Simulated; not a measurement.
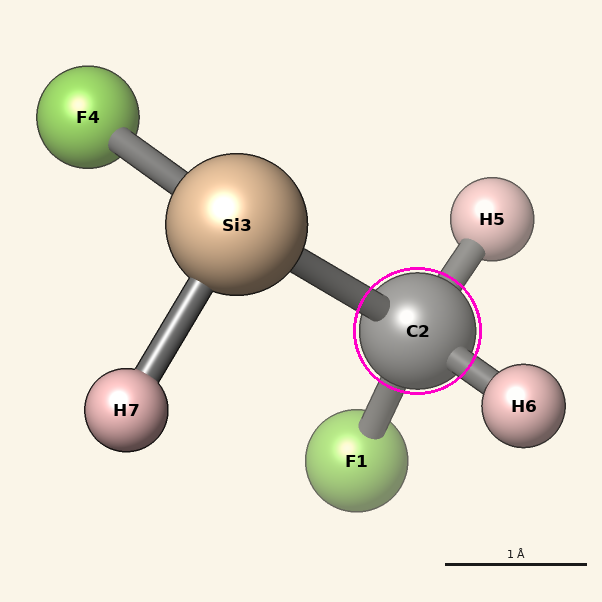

Orthographic view. Distant atoms are faded towards the background colour. State: charge −1, singlet. The geometry was computed by an optimisation with PBE0-D4/def2-TZVPD. No frequency run is at hand to confirm it as a minimum.

Which atoms are bonded to the circled atom?

Answer. The circled atom is C2; it is bonded to F1, Si3, H5, H6.

Which atom is farthest from the viewer?

Answer. F1, 1.3 Å behind the mean position.

Of Si3 and F4, which is nearer the viewer?

Answer. Si3; the bond to F4 points away from the viewer, so it looks shorter than its 1.69 Å.

The PBE0-D4/def2-TZVPD run behind this (7 atoms in its input) took 38 s of wall time on 2 threads of Arm Neoverse V1. The host was shared with other jobs. The program was a development build.
